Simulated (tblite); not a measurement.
**Run report: RuNF₄ (charge −2), frequency calculation**

RuNF₄, charge −2, multiplicity 2, computed with GFN2-xTB harmonic vibrations, gas phase (tblite 0.8.0).

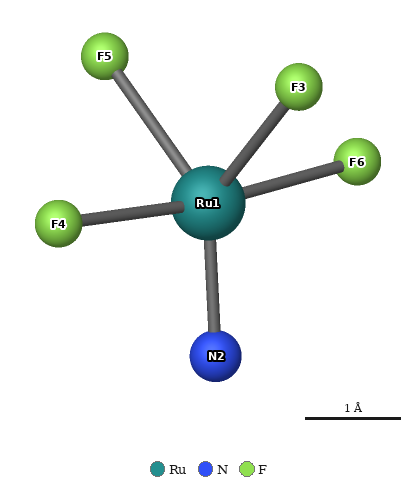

*The input geometry (ball-and-stick view, seen at a tilt; atoms are numbered from 1 in the order of the input). Sticks mark near contacts.*

Input file
```
{"job": {"kind": "ir", "xc": "GFN2-xTB", "basis": "xTB"}, "charge": -2, "multiplicity": 2}
Ru     0.006390    -0.083206     0.204106
N      0.017610    -0.691023     1.727672
F      1.533760     0.499492    -1.095997
F     -0.078983     1.909433     0.873547
F     -1.552607     0.364917    -1.116366
F      0.100565    -1.991920    -0.674767
```

The first line tells a small driver script what to run in tblite; the rest is the geometry in Å.

Run as:
```bash
OMP_NUM_THREADS=1 python <driver script> task.json out
```

The program's output
```
mode    cm-1     km/mol
  1      88.0      1.21
  2     123.5      5.85
  3     144.6      0.02
  4     163.3     92.07
  5     165.3     10.71
  6     179.7     32.63
  7     218.4     51.66
  8     280.8      8.70
  9     289.9     93.11
 10     324.4    149.19
 11     366.5     61.26
 12    1030.2     23.18
ZPE 20.184  H(298)-E 46.139  G(298)-E -70.202 kJ/mol  S 390.21 J/(mol K)
```

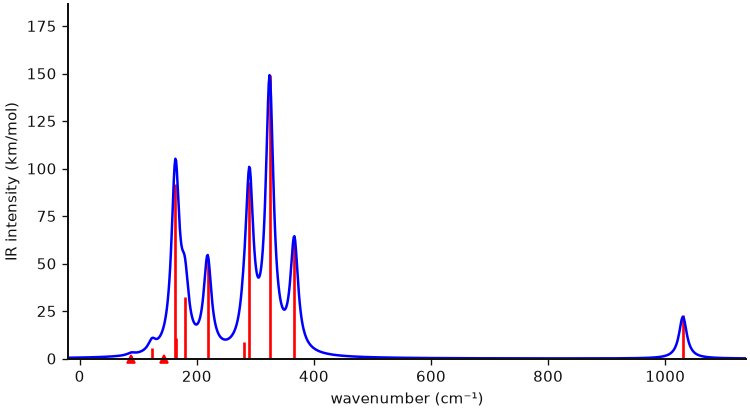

*Harmonic infrared spectrum, unscaled: sticks (degenerate modes added up, dark ones marked on the axis) with a Lorentzian envelope of 16 cm⁻¹ full width, scaled to the tallest stick.*

12 modes from 88 to 1030 cm⁻¹, none imaginary. The strongest line is at 324 cm⁻¹ (149 km/mol). All modes, in cm⁻¹ (km/mol): 88 (1.2), 124 (5.8), 145 (0.0), 163 (92), 165 (10.7), 180 (33), 218 (52), 281 (8.7), 290 (93), 324 (149), 366 (61), 1030 (23).

Results in brief

| quantity | value |
| --- | --- |
| outcome | converged |
| total energy | −692.7081 eV |
| zero-point energy | 4.8240 kcal/mol |
| hardware | 1 CPU thread, shared host |
| peak memory | 0.28 GiB |

The GFN2-xTB harmonic vibrations run behind this (6 atoms in its input) took 0.16 s on one thread of Arm Neoverse V1. The machine was shared with other jobs.
